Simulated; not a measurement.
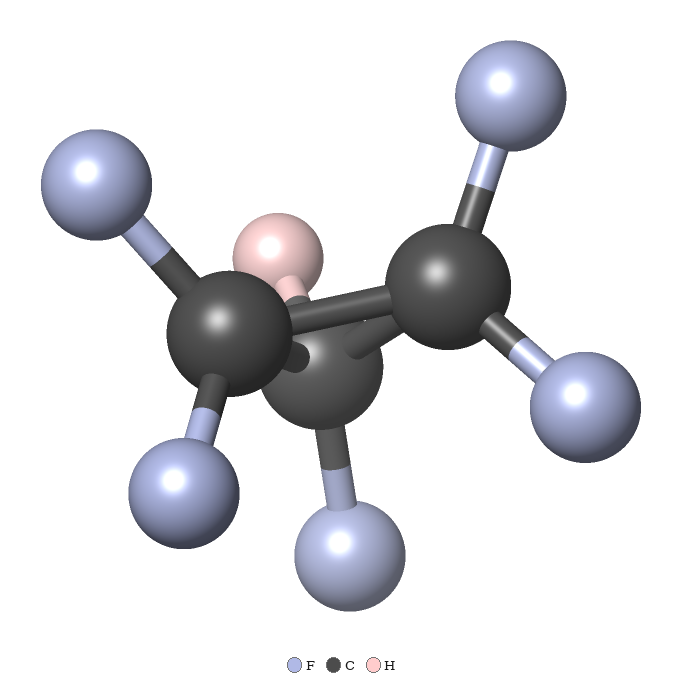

Starting geometry of the run.

The calculation was set up as follows.

```yaml
crystal:
  periodic: [false, false, false]
  atoms:
    - {symbol: F, position_ang: [-0.030693, -0.581430, 1.887403]}
    - {symbol: C, position_ang: [-0.513223, -0.204899, 0.693557]}
    - {symbol: C, position_ang: [0.249432, 0.810714, -0.129711]}
    - {symbol: F, position_ang: [-0.440357, 1.732997, -0.796361]}
    - {symbol: F, position_ang: [1.388454, 1.293457, 0.346166]}
    - {symbol: C, position_ang: [0.214597, -0.620097, -0.566911]}
    - {symbol: F, position_ang: [1.324415, -1.336477, -0.457508]}
    - {symbol: F, position_ang: [-0.506497, -0.980784, -1.625576]}
    - {symbol: H, position_ang: [-1.597626, -0.159681, 0.631942]}
basis:
  gaussian: {orbitals: "6-31G*"}
hamiltonian: {xc: {name: revPBE}}
md: {timestep: 2 fs, n_steps: 30, ensemble: nvt_nose_hoover, temperature: 1500, initial_velocities: maxwell_boltzmann, seed: 2}
```

It was started with:

```sh
dft run in.yaml --threads 4 --pin off --events-out ev --progress --plain --max-ram 11315MiB
```

Result (its end):

```
mean field -16702.59946533 eV, -613.8092089224 hartree, gradient 1.9e-5 eV, S^2 0.000000; 0 other end points of the search recorded, 0 dependent functions left out
the calculation of the forces begins
reference -16702.59948241 eV, -613.8092095500 hartree; 32, 32 occupied and 90, 90 virtual orbitals, 1165 factors
1165 factors; their error is unknown
mean field -16702.59946533 eV, -613.8092089224 hartree, gradient 1.7e-5 eV, S^2 0.000000; 1 other end points of the search recorded, 0 dependent functions left out
the calculation of the forces begins
reference -16702.59948241 eV, -613.8092095500 hartree; 32, 32 occupied and 90, 90 virtual orbitals, 1165 factors
md step    30: t =    60.00 fs  T =   883.3 K  F+E_penalty+E_count = -16702.59946533 eV  E_kin = 0.799208 eV  conserved = -16701.91424406 eV  (50 SCF iters)
Total energy: -16702.59948241 eV, -613.8092095500 hartree
Atom 0 at    -0.123514    -0.722244     1.910563 Å, force    -0.121216     0.698357     1.298964 eV/Å
Atom 1 at    -0.547451    -0.096831     0.792705 Å, force    -0.130179    -2.356311    -2.438682 eV/Å
Atom 2 at     0.252871     0.878405    -0.093612 Å, force     1.192631     0.202636    -0.475863 eV/Å
Atom 3 at    -0.493617     1.708898    -0.883087 Å, force     0.496518     0.095432     0.596423 eV/Å
Atom 4 at     1.478092     1.373849     0.302264 Å, force    -1.043188     0.271495     0.133710 eV/Å
Atom 5 at     0.293230    -0.558699    -0.461686 Å, force    -1.968755    -1.655221    -2.963492 eV/Å
Atom 6 at     1.361806    -1.394185    -0.508594 Å, force     0.000723     0.932900     1.007655 eV/Å
Atom 7 at    -0.516976    -0.981442    -1.608219 Å, force     0.791741     1.077920     1.724071 eV/Å
Atom 8 at    -1.611142    -0.292500     0.427772 Å, force     0.781724     0.732791     1.117214 eV/Å
Dipole moment:    -0.182128     0.100261     0.170372 e Å
```

The calculation finished and met its thresholds.

Run time: the calculation behind this (9 atoms in its input) took 42 s (wall time) on 4 threads of Arm Neoverse V1. The host was shared with other jobs. The program was a development build.
